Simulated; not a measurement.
# Dielectric response of MgTe (10-10) films, part 5 of 5

Wanted: ε of wurtzite MgTe (10-10) by finite fields on slabs, and the band edges against the vacuum where run.

Plane-wave DFT, LDA, built-in PAW.

So far, gap on the k-mesh (eV): step 2 (relaxing the film, 12 atoms, units 3) 2.42; step 18 (single point, 24 atoms, units 6, field 0.05 V/Å) 2.28; step 19 (single point, 24 atoms, units 6, field -0.05 V/Å) 2.28; step 21 (relaxing in the field, 24 atoms, units 6, field 0.05 V/Å) 2.32; step 22 (relaxing in the field, 24 atoms, units 6, field -0.05 V/Å) 2.32.

### Step 26. Varying the input

This step: plane-wave DFT, LDA, built-in PAW.

System of this step: MgTe (10-10), 3 units. The cell holds 12 atoms: 6 Mg and 6 Te. Its edges and angles: a = 4.540 Å, b = 7.390 Å, c = 27.174 Å, α = 90.0°, β = 90.0°, γ = 90.0°. It derives from MgTe (wurtzite MgTe). Vacuum lies along c.

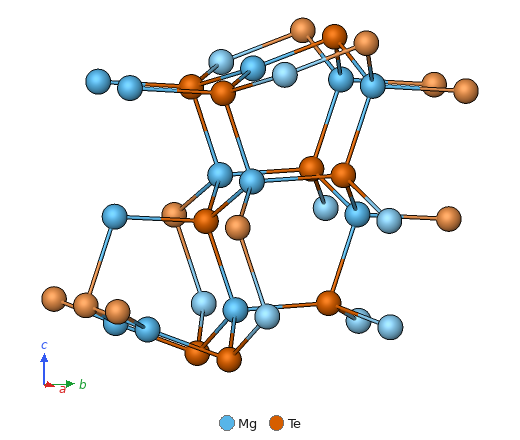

The cell of this step (magnesium blue, tellurium orange). Some periodic images of atoms are drawn too.

An input spoilt on purpose, to show how the run answers: it repeats the earlier run at 0.05 V/Å, 3 units with efield.ramp_position from 0.97 to 0.475, and scf.max_iter set to 80.

input.yaml reads:

```yaml
crystal:
  lattice:
    - [4.54, 0.0, 0.0]
    - [0.0, 7.39, 0.0]
    - [0.0, 0.0, 27.1740957774]
  atoms:
    - { symbol: Mg, position: [0.0, 0.0523338947, 0.3592246457] }
    - { symbol: Te, position: [0.0, 0.3880173478, 0.3254085536] }
    - { symbol: Mg, position: [0.5, 0.4800811288, 0.3758887717] }
    - { symbol: Te, position: [0.5, 0.863647881, 0.3825486043] }
    - { symbol: Mg, position: [0.5, -0.0176342775, 0.4795791475] }
    - { symbol: Te, position: [0.5, 0.3585538462, 0.4736756724] }
    - { symbol: Mg, position: [0.0, 0.482365851, 0.5204208104] }
    - { symbol: Te, position: [0.0, 0.8585539655, 0.5263243038] }
    - { symbol: Mg, position: [0.0, -0.0199188979, 0.6241112131] }
    - { symbol: Te, position: [0.0, 0.3636479978, 0.6174513755] }
    - { symbol: Mg, position: [0.5, 0.5523338453, 0.6407754488] }
    - { symbol: Te, position: [0.5, 0.8880174174, 0.6745914531] }
kpoints:
  mp_grid: { grid: [6, 4, 1] }
hamiltonian:
  xc: lda
scf:
  occupations: { method: fixed }
  convergence: { dr2_threshold: 1.0e-10 }
  max_iter: 80
efield:
  axis: 3
  dipole_correction: true
  ramp_position: 0.475
  ramp_width: 0.06
  amplitude: 0.05
output:
  write_potential: true
  write_density: true
  volumetric_format: npy
```

Started as:

```
> dft run input.yaml --threads 4 --pin off --max-ram 12288MiB --backend cpu --events-out ev --progress --plain --runs-dir out
```

Numbers of over 12 decimals in the logs are rounded to 6 here.

The program printed:

```text
Engine: dft, aarch64-unknown-linux-gnu
Pseudopotentials: kind: paw
Pseudopotential: Mg, paw, valence charge 10, recommended cutoff 420 eV (normal), Mg.paw
Pseudopotential: Te, paw, valence charge 16, recommended cutoff 420 eV (normal), Te.paw
Functional definition: SPW92
  exchange = slater_x
  correlation = pw_c
Crystal: 12 atoms, lattice volume = 911.707 Å³
Basis set: ecut = 420 eV, 17849 PW (Γ)
Bands: 94, of which v1, the nominal top of the filled ones, is band 78 counted from 1 (77 counted from 0)
Symmetry: 2 space group operations
k-points: 12 of 24 (time reversal used)
Non-local potential: Mg, projectors of the file, l = 0: 3, l = 1: 2, l = 2: 1
Non-local potential: Te, projectors of the file, l = 0: 2, l = 1: 2, l = 2: 2, l = 3: 2
PAW form: soft (Blöchl's): semilocal exchange-correlation on the pseudo side does not see the compensation charge
PAW frozen core: Mg, regenerated for the run's functional, and the local potential with it (the file was generated under x = pbe(κ = 0.804, μ = 0.219515), c = pbe(β = 0.066725))
PAW frozen core: Te, regenerated for the run's functional, and the local potential with it (the file was generated under x = pbe(κ = 0.804, μ = 0.219515), c = pbe(β = 0.066725))
PAW one-centre angular grid: Mg, 110 points (default); XC on 64 Gauss nodes
PAW one-centre angular grid: Te, 590 points (default); XC on 64 Gauss nodes
Initial density: superposition of atomic densities (neutral atoms: chi_scale 0, normalization atom, screened)
Initial wavefunctions: pseudopotential atomic-orbital guess
Functional: x = slater, c = lda
Error: efield: ion 4 (Mg) at fractional coordinate 0.4796 along the field axis lies inside the sawtooth ramp with 2 of the planes that the density is read on at each end, [0.4646, 0.5454] — the ramp must sit in vacuum (an ion there feels the fictitious reversed slope); set or move the ramp (efield.ramp_position / ramp_width) or move the geometry
```

Elapsed: 0.36 s, on 4 threads of Arm Neoverse V1, shared host; peak memory 0.82 GiB.

The program refused the input before any cycle.

The program's message: “Error: efield: ion 4 (Mg) at fractional coordinate 0.4796 along the field axis lies inside the sawtooth ramp with 2 of the planes that the density is read on at each end, [0.4646, 0.5454] — the ramp m …”

The fault put into the input: the ramp among the atoms.

### Step 27. Varying the input

An input spoilt on purpose, to show how the run answers: it repeats the earlier run at 0.05 V/Å, 3 units with efield.ramp_position from 0.97 to 0.475, and scf.max_iter set to 50.

Changes to input.yaml since step 26:

```diff
@@ -25,3 +25,3 @@
   convergence: { dr2_threshold: 1.0e-10 }
-  max_iter: 80
+  max_iter: 50
 efield:
```

The program printed:

```text
Engine: dft, aarch64-unknown-linux-gnu
Pseudopotentials: kind: paw
Pseudopotential: Mg, paw, valence charge 10, recommended cutoff 420 eV (normal), Mg.paw
Pseudopotential: Te, paw, valence charge 16, recommended cutoff 420 eV (normal), Te.paw
Functional definition: SPW92
  exchange = slater_x
  correlation = pw_c
Crystal: 12 atoms, lattice volume = 911.707 Å³
Basis set: ecut = 420 eV, 17849 PW (Γ)
Bands: 94, of which v1, the nominal top of the filled ones, is band 78 counted from 1 (77 counted from 0)
Symmetry: 2 space group operations
k-points: 12 of 24 (time reversal used)
Non-local potential: Mg, projectors of the file, l = 0: 3, l = 1: 2, l = 2: 1
Non-local potential: Te, projectors of the file, l = 0: 2, l = 1: 2, l = 2: 2, l = 3: 2
PAW form: soft (Blöchl's): semilocal exchange-correlation on the pseudo side does not see the compensation charge
PAW frozen core: Mg, regenerated for the run's functional, and the local potential with it (the file was generated under x = pbe(κ = 0.804, μ = 0.219515), c = pbe(β = 0.066725))
PAW frozen core: Te, regenerated for the run's functional, and the local potential with it (the file was generated under x = pbe(κ = 0.804, μ = 0.219515), c = pbe(β = 0.066725))
PAW one-centre angular grid: Mg, 110 points (default); XC on 64 Gauss nodes
PAW one-centre angular grid: Te, 590 points (default); XC on 64 Gauss nodes
Initial density: superposition of atomic densities (neutral atoms: chi_scale 0, normalization atom, screened)
Initial wavefunctions: pseudopotential atomic-orbital guess
Functional: x = slater, c = lda
Error: efield: ion 4 (Mg) at fractional coordinate 0.4796 along the field axis lies inside the sawtooth ramp with 2 of the planes that the density is read on at each end, [0.4646, 0.5454] — the ramp must sit in vacuum (an ion there feels the fictitious reversed slope); set or move the ramp (efield.ramp_position / ramp_width) or move the geometry
```

Run time: 0.36 s. Hardware: 4 threads; peak memory 0.82 GiB.

The input was rejected at the start.

The program's message: “Error: efield: ion 4 (Mg) at fractional coordinate 0.4796 along the field axis lies inside the sawtooth ramp with 2 of the planes that the density is read on at each end, [0.4646, 0.5454] — the ramp m …”

The fault put into the input: the ramp among the atoms.

### Step 28. Summary of results

| Property | Result |
| --- | --- |
| electronic ε from the thickness series | 5.64 |
| static ε from the thickness series | 8.31 |
| local electronic ε, middle of 6 units | 5.61 |

In words: The films give an electronic ε of 5.64 and a static ε of 8.31. The slope of the series and the field inside the thickest film give 5.64 and 5.61, in agreement. Ions raise ε from 5.64 to 8.31. The static value rests on two thicknesses alone. The in-plane lattice constants are held at typed bulk values. Semilocal functionals tend to overestimate the electronic ε a little.

[Logs are printed without paths, hosts, clocks, repeated set-up lines and the standing remarks that a program may print on its own settings, such as how far it seeks lower states.]

[Hosts, paths, dates, database ids (printed as entryN), source tags and the programs' standing remarks are cut or masked in the printed files.]

[Maps of the electrostatic potential energy from the program leave out the sawtooth potential of an applied field or a dipole correction, so their vacuum need not be flat; planar profiles and work functions include it.]
